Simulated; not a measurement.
**Molecular dynamics of C₂H₆F₃NSi**

System: C₂H₆F₃NSi.
Method: RHF/6-31G*.

One setting was made poor on purpose. It belongs to a series of runs on one base structure; here: dynamics from the start. Figures and captions count atoms from 1; the log counts them from 0 in places.

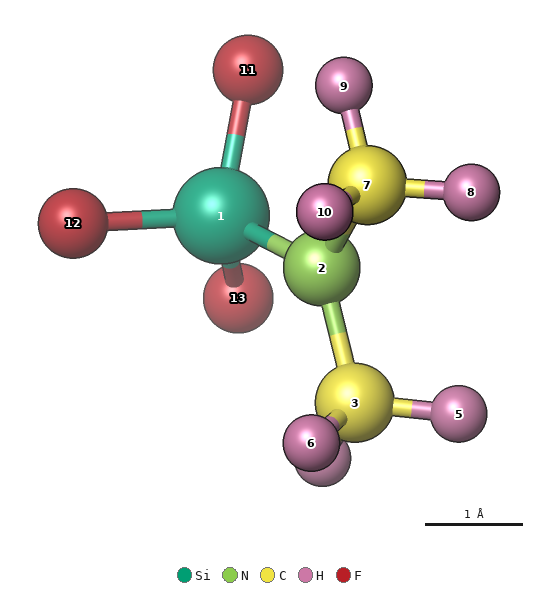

Figure 1. The structure as given in the input (ball-and-stick view, seen at a tilt; atoms are numbered from 1 in the order of the input). Bond lengths as drawn: C–H 1.08 to 1.09 Å, C–N 1.45 Å, F–Si 1.57 to 1.58 Å and N–Si 1.67 Å.

**The input**
```yaml
crystal:
  periodic: [false, false, false]
  atoms:
    - { symbol: Si, position_ang: [0.00922, -0.033056, 0.074744] }
    - { symbol: "N", position_ang: [0.026567, -0.066232, 1.747721] }
    - { symbol: C, position_ang: [-1.143539, -0.420137, 2.533455] }
    - { symbol: H, position_ang: [-1.914696, -0.840141, 1.901406] }
    - { symbol: H, position_ang: [-0.882579, -1.16491, 3.279499] }
    - { symbol: H, position_ang: [-1.553859, 0.446524, 3.045581] }
    - { symbol: C, position_ang: [1.137971, 0.446764, 2.530836] }
    - { symbol: H, position_ang: [1.438787, -0.283071, 3.276684] }
    - { symbol: H, position_ang: [1.991784, 0.64464, 1.896792] }
    - { symbol: H, position_ang: [0.87006, 1.367313, 3.043264] }
    - { symbol: F, position_ang: [1.466427, -0.220287, -0.484256] }
    - { symbol: F, position_ang: [-0.525628, 1.296453, -0.581958] }
    - { symbol: F, position_ang: [-0.918915, -1.173859, -0.480668] }
basis:
  gaussian: { orbitals: "6-31G*" }
hamiltonian:
  xc: hf
md:
  timestep: 3.0
  n_steps: 40
  ensemble: nvt_langevin
  temperature: 400.0
  initial_velocities: maxwell_boltzmann
  seed: 75863
  friction: 0.005
```

Hardware: 4 threads of Intel Xeon @ 2.50GHz (Skylake/Cascade Lake), 189 GiB of memory available, shared host.

Launched with:
```bash
dft run input.yaml --threads 4 --pin off --max-ram 5120MiB --backend cpu --events-out ev --progress --plain --runs-dir out
```

**Output**
```
Engine: dft, x86_64-unknown-linux-gnu
Functional definition: HF
  exchange = exact_x
  correlation = 0
1270 factors; integrals over basis functions are off by at most 3.3e-4 eV
mean field evaluation 1: about -19619.7186 eV, gradient 4.3e1 eV
mean field evaluation 2: about -19619.8242 eV, gradient 4.3e1 eV
mean field evaluation 4: about -19623.3028 eV, gradient 3.3e0 eV
mean field evaluation 8: about -19623.3329 eV, gradient 1.2e-1 eV
mean field -19623.33298130 eV, -721.1441858899 hartree, gradient 1.8e-5 eV, S^2 0.000000; 0 other end points of the search recorded, 0 dependent functions left out
the calculation of the forces begins
reference -19623.33298130 eV, -721.1441858899 hartree; 33, 33 occupied and 88, 88 virtual orbitals, 1270 factors
md step     0: t =     0.00 fs  T =   369.2 K  F+E_penalty+E_count = -19623.33298130 eV  E_kin = 0.620448 eV  (33 SCF iters)
these checks for a lower state are left out or cut short: starts, cluster_reference, orbital_swaps, neighbouring_geometries, increment
1270 factors; integrals over basis functions are off by at most 4.1e-4 eV
mean field evaluation 16: about -19622.7171 eV, gradient 3.3e-4 eV
mean field -19622.71706243 eV, -721.1215512888 hartree, gradient 1.3e-5 eV, S^2 0.000000; 0 other end points of the search recorded, 0 dependent functions left out
[... from here on the field's lines of each further geometry are left out, up to the last ...]
md step     1: t =     3.00 fs  T =   220.8 K  F+E_penalty+E_count = -19622.71706243 eV  E_kin = 0.371063 eV  (31 SCF iters)
md step     2: t =     6.00 fs  T =   182.4 K  F+E_penalty+E_count = -19622.84766079 eV  E_kin = 0.306572 eV  (30 SCF iters)
md step     3: t =     9.00 fs  T =   270.6 K  F+E_penalty+E_count = -19623.12098171 eV  E_kin = 0.454634 eV  (31 SCF iters)
md step     4: t =    12.00 fs  T =   204.0 K  F+E_penalty+E_count = -19622.53088436 eV  E_kin = 0.342732 eV  (30 SCF iters)
md step     5: t =    15.00 fs  T =   254.4 K  F+E_penalty+E_count = -19622.45230211 eV  E_kin = 0.427463 eV  (30 SCF iters)
md step     6: t =    18.00 fs  T =  1076.0 K  F+E_penalty+E_count = -19621.30173144 eV  E_kin = 1.808139 eV  (29 SCF iters)
md step     7: t =    21.00 fs  T =  4684.3 K  F+E_penalty+E_count = -19616.76061608 eV  E_kin = 7.871451 eV  (37 SCF iters)
md step     8: t =    24.00 fs  T =  6196.1 K  F+E_penalty+E_count = -19610.73872759 eV  E_kin = 10.411862 eV  (40 SCF iters)
md step     9: t =    27.00 fs  T =  4121.2 K  F+E_penalty+E_count = -19605.83496051 eV  E_kin = 6.925140 eV  (50 SCF iters)
md step    10: t =    30.00 fs  T =  2918.0 K  F+E_penalty+E_count = -19604.35777790 eV  E_kin = 4.903432 eV  (50 SCF iters)
md step    11: t =    33.00 fs  T =  3689.5 K  F+E_penalty+E_count = -19606.20772080 eV  E_kin = 6.199712 eV  (51 SCF iters)
md step    12: t =    36.00 fs  T = 341752.0 K  F+E_penalty+E_count = -19569.89546694 eV  E_kin = 574.273253 eV  (63 SCF iters)
md step    13: t =    39.00 fs  T = 1407369.7 K  F+E_penalty+E_count = -19589.47408883 eV  E_kin = 2364.915833 eV  (142 SCF iters)
md step    14: t =    42.00 fs  T = 1364852.4 K  F+E_penalty+E_count = -19589.08877344 eV  E_kin = 2293.470650 eV  (574 SCF iters)
md step    15: t =    45.00 fs  T = 1325844.0 K  F+E_penalty+E_count = -19592.79321300 eV  E_kin = 2227.921756 eV  (205 SCF iters)
md step    16: t =    48.00 fs  T = 1307584.8 K  F+E_penalty+E_count = -19582.86351959 eV  E_kin = 2197.239270 eV  (191 SCF iters)
md step    17: t =    51.00 fs  T = 1350019.1 K  F+E_penalty+E_count = -19580.56941974 eV  E_kin = 2268.545026 eV  (686 SCF iters)
md step    18: t =    54.00 fs  T = 1315963.7 K  F+E_penalty+E_count = -19583.67068660 eV  E_kin = 2211.319013 eV  (348 SCF iters)
md step    19: t =    57.00 fs  T = 1274998.9 K  F+E_penalty+E_count = -19580.90174170 eV  E_kin = 2142.482707 eV  (270 SCF iters)
md step    20: t =    60.00 fs  T = 1235237.8 K  F+E_penalty+E_count = -19579.78383112 eV  E_kin = 2075.668924 eV  (251 SCF iters)
md step    21: t =    63.00 fs  T = 1198283.6 K  F+E_penalty+E_count = -19577.83640174 eV  E_kin = 2013.571699 eV  (256 SCF iters)
md step    22: t =    66.00 fs  T = 1161817.2 K  F+E_penalty+E_count = -19575.69383320 eV  E_kin = 1952.294296 eV  (231 SCF iters)
md step    23: t =    69.00 fs  T = 1128483.1 K  F+E_penalty+E_count = -19575.60794011 eV  E_kin = 1896.280456 eV  (222 SCF iters)
md step    24: t =    72.00 fs  T = 1093865.3 K  F+E_penalty+E_count = -19577.42135592 eV  E_kin = 1838.109307 eV  (227 SCF iters)
md step    25: t =    75.00 fs  T = 1100715.0 K  F+E_penalty+E_count = -19565.39176561 eV  E_kin = 1849.619434 eV  (250 SCF iters)
md step    26: t =    78.00 fs  T = 1200340.4 K  F+E_penalty+E_count = -19566.99593896 eV  E_kin = 2017.028048 eV  (560 SCF iters)
md step    27: t =    81.00 fs  T = 1166226.6 K  F+E_penalty+E_count = -19564.02614877 eV  E_kin = 1959.703906 eV  (421 SCF iters)
md step    28: t =    84.00 fs  T = 1130762.7 K  F+E_penalty+E_count = -19562.79110764 eV  E_kin = 1900.111007 eV  (423 SCF iters)
md step    29: t =    87.00 fs  T = 1097396.6 K  F+E_penalty+E_count = -19562.74065717 eV  E_kin = 1844.043355 eV  (378 SCF iters)
md step    30: t =    90.00 fs  T = 1064889.4 K  F+E_penalty+E_count = -19562.89335357 eV  E_kin = 1789.418883 eV  (438 SCF iters)
md step    31: t =    93.00 fs  T = 1035270.3 K  F+E_penalty+E_count = -19563.12489043 eV  E_kin = 1739.647559 eV  (450 SCF iters)
md step    32: t =    96.00 fs  T = 1004968.5 K  F+E_penalty+E_count = -19563.40760642 eV  E_kin = 1688.729032 eV  (498 SCF iters)
md step    33: t =    99.00 fs  T = 974922.3 K  F+E_penalty+E_count = -19563.71324109 eV  E_kin = 1638.239846 eV  (496 SCF iters)
md step    34: t =   102.00 fs  T = 948348.1 K  F+E_penalty+E_count = -19563.98813249 eV  E_kin = 1593.585187 eV  (488 SCF iters)
md step    35: t =   105.00 fs  T = 920447.4 K  F+E_penalty+E_count = -19564.24963122 eV  E_kin = 1546.701348 eV  (472 SCF iters)
md step    36: t =   108.00 fs  T = 895175.6 K  F+E_penalty+E_count = -19564.38097640 eV  E_kin = 1504.235147 eV  (495 SCF iters)
md step    37: t =   111.00 fs  T = 869587.8 K  F+E_penalty+E_count = -19564.34468862 eV  E_kin = 1461.237905 eV  (482 SCF iters)
md step    38: t =   114.00 fs  T = 843235.4 K  F+E_penalty+E_count = -19564.23821625 eV  E_kin = 1416.955904 eV  (516 SCF iters)
md step    39: t =   117.00 fs  T = 818431.5 K  F+E_penalty+E_count = -19564.01543496 eV  E_kin = 1375.275992 eV  (495 SCF iters)
the calculation of the forces begins
reference -19563.83716167 eV, -718.9577548462 hartree; 33, 33 occupied and 88, 88 virtual orbitals, 1250 factors
1250 factors; integrals over basis functions are off by at most 3.6e-4 eV
mean field evaluation 1440: about -19495.0635 eV, gradient 1.9e1 eV
mean field evaluation 1472: about -19563.8371 eV, gradient 2.9e-3 eV
mean field evaluation 1504: about -19560.2488 eV, gradient 1.9e1 eV
mean field evaluation 1536: about -19555.4927 eV, gradient 1.3e1 eV
mean field evaluation 1568: about -19547.9747 eV, gradient 1.6e1 eV
mean field evaluation 1600: about -19563.8372 eV, gradient 1.7e-5 eV
mean field evaluation 1632: about -19535.3878 eV, gradient 4.5e1 eV
mean field evaluation 1664: about -19540.0081 eV, gradient 3.6e0 eV
mean field evaluation 1696: about -19519.6502 eV, gradient 1.5e1 eV
mean field evaluation 1728: about -19563.8372 eV, gradient 2.8e-4 eV
mean field evaluation 1760: about -19509.9997 eV, gradient 7.4e1 eV
mean field -19563.83716167 eV, -718.9577548462 hartree, gradient 1.6e-10 eV, S^2 0.000000; 4 other end points of the search recorded, 0 dependent functions left out
the calculation of the forces begins
reference -19563.83716167 eV, -718.9577548462 hartree; 33, 33 occupied and 88, 88 virtual orbitals, 1250 factors
md step    40: t =   120.00 fs  T = 793411.9 K  F+E_penalty+E_count = -19563.83716167 eV  E_kin = 1333.233494 eV  (900 SCF iters)
```

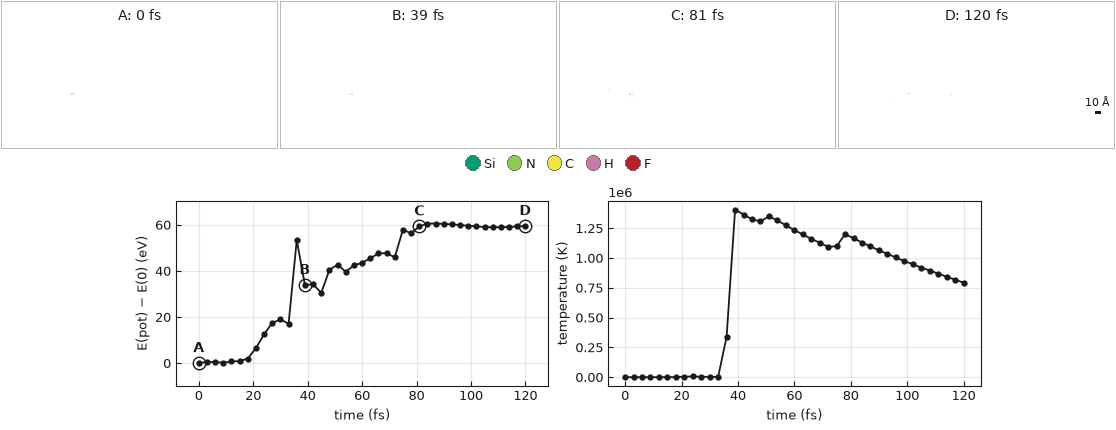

Figure 2. Frames of the molecular dynamics (ball-and-stick, seen at a tilt) above the curves, on which the letters mark them. The trajectory kept here has 41 frames over 120 fs. The temperature starts at 369 K, ranges from 182 to 1407370 K and averages 1032467 K over the second half. The potential energy ends 59.496 eV above its first value. After an unweighted best fit of the last frame on the first, the root-mean-square displacement is 127.70 Å, and H10 has moved furthest (418.50 Å).

```
Total energy: -19563.83716167 eV, -718.9577548462 hartree
Atom 0 at    -0.659807     0.887914    -0.964930 Å, force     1.342928     4.596746     3.809850 eV/Å
Atom 1 at    -2.159642     1.618098    -0.206419 Å, force     2.061995    -0.021696    -1.115802 eV/Å
Atom 2 at     1.678848    -8.036212     8.884437 Å, force    -0.000009     0.000031    -0.000040 eV/Å
Atom 3 at   -10.334372    -5.059188    -4.180446 Å, force    -0.000471     0.000702     0.000119 eV/Å
Atom 4 at   -61.047405    70.381919     8.693439 Å, force     0.000472    -0.000702    -0.000120 eV/Å
Atom 5 at     8.499580     0.636871    11.186773 Å, force    -0.027414    -0.034420     0.016583 eV/Å
Atom 6 at     5.275606   -25.979369   -23.123632 Å, force    -0.000000     0.000001     0.000001 eV/Å
Atom 7 at     1.284851    -8.419446    15.549720 Å, force     0.027417     0.034435    -0.016610 eV/Å
Atom 8 at    83.127945   -48.346481   -52.494440 Å, force    -0.000005     0.000016     0.000019 eV/Å
Atom 9 at   -31.961474   294.085239   341.485209 Å, force     0.000005    -0.000016    -0.000019 eV/Å
Atom 10 at     0.691752     0.690579     0.179299 Å, force    -3.254769     1.211142    -4.363868 eV/Å
Atom 11 at    -0.395609     1.772420    -2.350875 Å, force     0.208780    -2.930806     2.953632 eV/Å
Atom 12 at    -1.329503    -0.435055    -0.588811 Å, force    -0.358929    -2.855433    -1.283743 eV/Å
Dipole moment:     0.120962    -0.046819    -0.434017 e Å
```

**Trajectory as extended XYZ (Å, eV, eV/Å), 8 of the 41 frames kept, from step=0 to step=40**
```
13
Properties=species:S:1:pos:R:3:forces:R:3 step=0 time_fs=0.0 energy=-19623.33298 temperature=369.2
Si    0.0092   -0.0331    0.0747    0.0003  -0.0022  -0.0002
N     0.0266   -0.0662    1.7477    0.0005  -0.0004   0.0018
C    -1.1435   -0.4201    2.5335    0.0010   0.0002  -0.0016
H    -1.9147   -0.8401    1.9014   -0.0006  -0.0003   0.0012
H    -0.8826   -1.1649    3.2795    0.0002   0.0002   0.0003
H    -1.5539    0.4465    3.0456   -0.0007  -0.0006   0.0000
C     1.1380    0.4468    2.5308   -0.0014  -0.0002  -0.0011
H     1.4388   -0.2831    3.2767   -0.0002   0.0007   0.0000
H     1.9918    0.6446    1.8968    0.0008   0.0009   0.0006
H     0.8701    1.3673    3.0433    0.0003   0.0002   0.0002
F     1.4664   -0.2203   -0.4843    0.0006  -0.0007  -0.0007
F    -0.5256    1.2965   -0.5820    0.0004   0.0020   0.0006
F    -0.9189   -1.1739   -0.4807   -0.0012   0.0000  -0.0009
13
Properties=species:S:1:pos:R:3:forces:R:3 step=6 time_fs=18.0 energy=-19621.30173 temperature=1076.0
Si    0.0160   -0.0072    0.0395    0.4611  -0.8213   0.3647
N     0.0024   -0.1082    1.7108   -0.5738   0.5678   1.3889
C    -1.1252   -0.3944    2.5919   12.6976   5.7759   7.5555
H    -1.8382   -0.7131    2.2398  -13.4343  -6.2972  -7.9208
H    -0.8024   -1.1275    3.3275    0.1090  -0.0043  -0.0422
H    -1.4850    0.4542    3.1878    0.6586   0.2496  -0.3598
C     1.0993    0.3601    2.5325    0.8564   0.9317   1.2518
H     1.2483   -0.3690    3.3998   -0.1668   1.3396  -1.2954
H     2.0081    0.3351    1.9220   -0.2089   0.3447   0.5801
H     0.9344    1.4546    2.9801    0.3517  -2.6575  -1.0891
F     1.5229   -0.3059   -0.4161   -1.3067   0.6689  -0.0434
F    -0.5683    1.3114   -0.5848    0.5737   0.2048  -0.1567
F    -0.9451   -1.1064   -0.5281   -0.0174  -0.3028  -0.2335
13
Properties=species:S:1:pos:R:3:forces:R:3 step=11 time_fs=33.0 energy=-19606.20772 temperature=3689.5
Si   -0.0244   -0.0374    0.0415   -0.2417   0.6253   0.0439
N     0.0558   -0.1205    1.7563   -3.2797  -0.4921  -2.7718
C    -0.9164   -0.2758    2.8193    1.5944   0.8550  -0.9926
H    -4.5863   -2.1838    0.5982    0.1859   0.0637   0.1184
H    -0.9098   -1.2136    3.3468    0.3542   0.6566   0.2707
H    -1.5789    0.5772    2.9260   -0.2365  -0.9367   0.1873
C     1.0973    0.4262    2.2996    0.8097   2.7368   5.2824
H     1.4807   -2.2706    5.9558   -0.1432   0.1189  -0.2271
H     2.0991    0.0446    2.1137   -0.2344   0.3124   0.3249
H     0.8877    1.3589    3.0309    1.2158  -2.7350  -2.0991
F     1.4544   -0.2918   -0.3834    0.3387   0.1711  -0.2761
F    -0.5265    1.3317   -0.5666    0.4235  -0.2432   0.4947
F    -0.9486   -1.0832   -0.5907   -0.7866  -1.1328  -0.3556
13
Properties=species:S:1:pos:R:3:forces:R:3 step=17 time_fs=51.0 energy=-19580.56942 temperature=1350019.1
Si   -0.2101   -0.0543   -0.0418    5.1678   0.5607   5.1269
N    -0.2788    0.1144    1.9254   23.8286  17.6565 -61.0013
C    -0.5862   -0.2177    2.7738  -19.6745 -15.1278  50.3063
H    -6.1070   -3.0279   -0.6126    0.0027   0.0010   0.0009
H     0.0806    0.0793    3.6231   -1.2304  -1.4395   1.8571
H    -1.6571   -0.2298    2.7116   -2.4045  -2.5160   3.6689
C     1.9405   -4.9778   -3.1457    0.0195   0.0181   0.0159
H     1.5569   -4.3630    8.5170    0.0188   0.0107  -0.0627
H     4.5118   -2.7023   -1.1608   -0.0473  -0.0251   0.0491
H    -5.8674   62.6571   74.2322    0.0000  -0.0005  -0.0005
F     1.4371   -0.0891   -0.4748   -3.9168  -1.2008   1.2815
F    -0.4338    1.3538   -0.5328   -1.6257   2.4616  -1.1544
F    -1.0299   -1.1716   -0.7203   -0.1381  -0.3986  -0.0876
13
Properties=species:S:1:pos:R:3:forces:R:3 step=23 time_fs=69.0 energy=-19575.60794 temperature=1128483.1
Si   -0.2394   -0.0189   -0.1026   -6.6543   3.8357   1.6222
N    -1.0538    1.4133    0.7867    0.7538  -4.4578   2.1415
C    -1.1836   -0.8042    4.5614    1.2560   4.3337   4.6349
H    -7.3863   -3.6512   -1.5927    0.0179  -0.0044   0.0245
H    -0.9891    0.7978    5.2107   -0.6264  -3.5482  -2.2819
H    -0.9319   -0.9815    5.7065   -0.6051  -0.7970  -2.3820
C     2.9274  -11.1549   -9.0015    0.0000   0.0000   0.0001
H     1.5402   -5.9114   10.6367   -0.0180   0.0047  -0.0247
H    27.5145  -16.2415  -16.1635    0.0000   0.0001   0.0001
H   -13.4946  130.9934  153.1357    0.0000  -0.0001  -0.0001
F     1.1919    0.0303   -0.5178    3.9005  -1.3974  -0.5797
F    -0.5172    1.5767   -0.6612    0.4918   0.5194  -4.1602
F    -1.0589   -1.2144   -0.8088    1.4837   1.5113   1.0053
13
Properties=species:S:1:pos:R:3:forces:R:3 step=29 time_fs=87.0 energy=-19562.74066 temperature=1097396.6
Si   -0.5334    0.3714   -0.1406    2.7688   0.8380  -5.5560
N    -1.6214    1.7907    0.1471    1.7153  -3.0296   1.0558
C    -0.4831   -2.9295    6.2962    0.0301   0.0331   0.0044
H    -8.4463   -4.2247   -2.5872   -0.0035   0.0081   0.0030
H   -18.9039   20.0563    6.2557    0.0035  -0.0081  -0.0029
H     2.0132   -0.3816    7.0669   -0.0370  -0.1053   0.0487
C     3.8462  -16.8251  -14.3821    0.0000   0.0000   0.0000
H     1.4843   -7.1043   12.4573    0.0056   0.0752  -0.0606
H    48.5731  -28.4982  -29.9554    0.0000   0.0000   0.0000
H   -20.6271  193.3451  225.1183    0.0000   0.0000   0.0000
F     1.1199   -0.0307   -0.4853   -3.6352   2.0555   2.3404
F    -0.5724    1.8458   -1.2233    0.2828  -2.0769   0.6486
F    -0.9003   -1.0885   -0.7616   -1.1305   2.2099   1.5187
13
Properties=species:S:1:pos:R:3:forces:R:3 step=34 time_fs=102.0 energy=-19563.98813 temperature=948348.1
Si   -0.5508    0.7545   -0.5165   -3.0833  -3.1544  -2.3072
N    -1.9036    1.6778   -0.1304   -0.5367   0.5574   1.6814
C     0.5533   -5.3508    7.5416   -0.0001   0.0005  -0.0004
H    -9.3457   -4.5571   -3.4046   -0.0011   0.0018   0.0004
H   -38.9359   43.9282    7.3814    0.0011  -0.0018  -0.0004
H     5.1450    0.1635    8.9161   -0.0261  -0.0550   0.0342
C     4.5440  -21.1745  -18.5265    0.0000   0.0000   0.0000
H     1.3465   -7.8316   13.8914    0.0261   0.0550  -0.0342
H    64.9705  -37.9248  -40.6308    0.0000   0.0000   0.0000
H   -26.0391  241.1196  280.3570    0.0000   0.0000   0.0000
F     0.7789    0.1273   -0.2168    5.9631   2.4782   1.9459
F    -0.5457    1.8386   -1.6856    1.0639  -0.5721  -0.3206
F    -0.9229   -0.8199   -0.6186   -3.4069   0.6905  -0.9991
13
Properties=species:S:1:pos:R:3:forces:R:3 step=40 time_fs=120.0 energy=-19563.83716 temperature=793411.9
Si   -0.6598    0.8879   -0.9649    1.3429   4.5967   3.8098
N    -2.1596    1.6181   -0.2064    2.0620  -0.0217  -1.1158
C     1.6788   -8.0362    8.8844    0.0000   0.0000   0.0000
H   -10.3344   -5.0592   -4.1804   -0.0005   0.0007   0.0001
H   -61.0474   70.3819    8.6934    0.0005  -0.0007  -0.0001
H     8.4996    0.6369   11.1868   -0.0274  -0.0344   0.0166
C     5.2756  -25.9794  -23.1236    0.0000   0.0000   0.0000
H     1.2849   -8.4194   15.5497    0.0274   0.0344  -0.0166
H    83.1279  -48.3465  -52.4944    0.0000   0.0000   0.0000
H   -31.9615  294.0852  341.4852    0.0000   0.0000   0.0000
F     0.6918    0.6906    0.1793   -3.2548   1.2111  -4.3639
F    -0.3956    1.7724   -2.3509    0.2088  -2.9308   2.9536
F    -1.3295   -0.4351   -0.5888   -0.3589  -2.8554  -1.2837
```

**Results in brief**

| quantity | value |
| --- | --- |
| outcome | finished |
| mean temperature over the second half | 1032467 K |
| trajectory | 40 steps, 120 fs |
| ensemble | nvt_langevin |
| temperature in the input | 400.0 K |
| time step | 3.0 fs |
| potential energy (last step) | −19563.8372 eV |
| mean-field energy (last step) | −19563.8372 eV |
| largest force (length of the vector) (last step) | 6.120 eV/Å |
| wall time | 9.1 min (CPU time 31 min) |
| peak memory | 0.38 GiB |

**Remarks**

A deliberately poor setting: time step. So short a trajectory is not equilibrated. The logged temperature at the start can lie below the typed one, since it is counted over all degrees of freedom. The temperature stays far from the 400 K of the thermostat over the second half: the run isn't equilibrated. The integration failed: the conserved energy drifts or the temperature runs away, so the later frames and the averages aren't results; the time step is too long for this system.
